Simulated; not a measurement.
# H interstitial in SiC: how the atoms around it move

An H interstitial in SiC, a crystal with space group F4̄3m: neutral, in a supercell of 55 atoms whose total spin moment was set to 1 μB. The atoms were relaxed with r²SCAN.

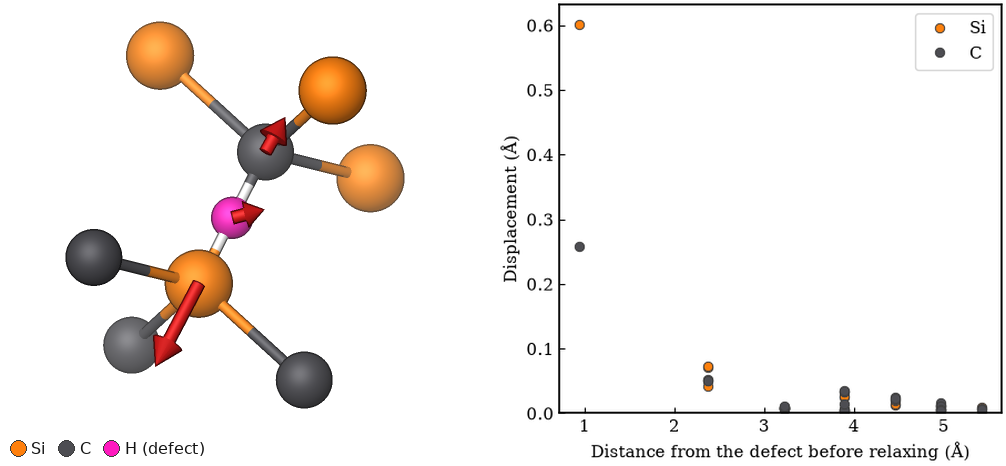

Left: the surroundings of the defect before relaxing, with arrows 2 times as long as the displacements. Right: how far each other atom moves.

The nearest neighbours of the H atom are one Si and one C. Their distance from it grows from 0.94 to 1.38 Å on average. They don't all do so alike: afterwards they lie between 1.08 and 1.68 Å away. H itself leaves the site's centre by 0.21 Å. The largest displacement of another atom is 0.60 Å; beyond 4.6 Å, half the shortest distance between a defect and its periodic image, no atom moves by more than 0.02 Å.

Run time: 7.6 min on 4 threads of Arm Neoverse V2, shared host (relaxation of atoms, r2SCAN, spin-polarised, Si27HC27, 55 atoms, k-mesh 2×2×2, cutoff 500 eV).
